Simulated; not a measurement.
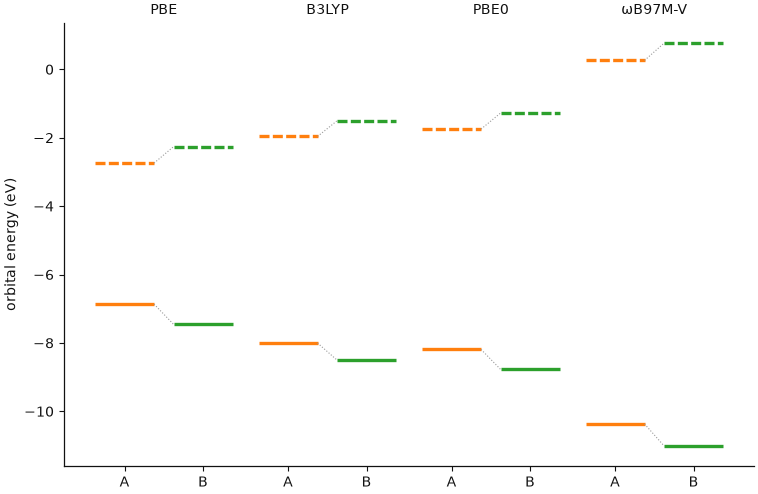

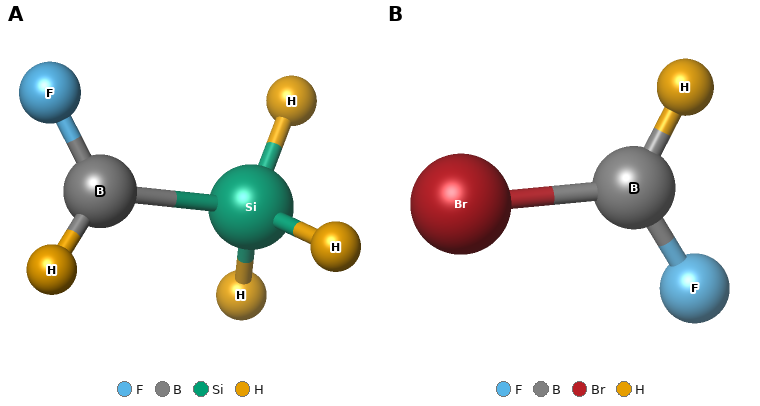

One change: A, BSiH₄F (SMILES FB[SiH3]), becomes B, BHBrF (SMILES FBBr). SiH₃ on B is replaced by Br. HOMO (solid) and LUMO (dashed) computed in def2-TZVPP at PBE0-D4/def2-TZVP geometries, both minima by their frequencies, gas phase. Empty levels above zero depend strongly on the basis.

> What does the change do to HOMO and LUMO?

PBE: the HOMO falls by 0.60 eV, the LUMO rises by 0.48 eV, and the separation goes from 4.12 to 5.20 eV. B3LYP: the HOMO falls by 0.50 eV, the LUMO rises by 0.46 eV, and the separation goes from 6.04 to 7.00 eV. PBE0: the HOMO falls by 0.59 eV, the LUMO rises by 0.47 eV, and the separation goes from 6.44 to 7.50 eV. ωB97M-V: the HOMO falls by 0.65 eV, the LUMO rises by 0.51 eV, and the separation goes from 10.63 to 11.79 eV.

> Do the functionals agree on the effect?

They agree on the direction for both levels; the HOMO shift lies between −0.65 and −0.50 eV and the LUMO shift between 0.46 and 0.51 eV, while the separations themselves differ by up to 6.6 eV between functionals.
